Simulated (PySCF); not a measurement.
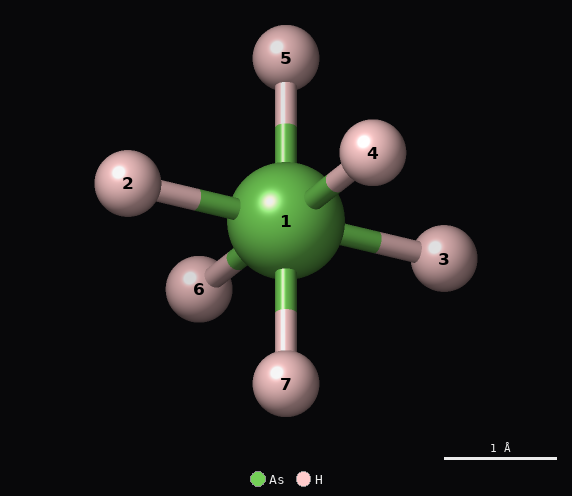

The species has charge −1 and is a spin singlet. The computed structure is the end point of a PBE0/def2-TZVPD optimisation.

Give these bond angles: H2–As1–H3.

```tsv
angle	degrees
H2–As1–H3	180.0
```

Timing: the run behind this (7 atoms in its input) took 10 s (wall time) on 4 threads (processor not recorded).
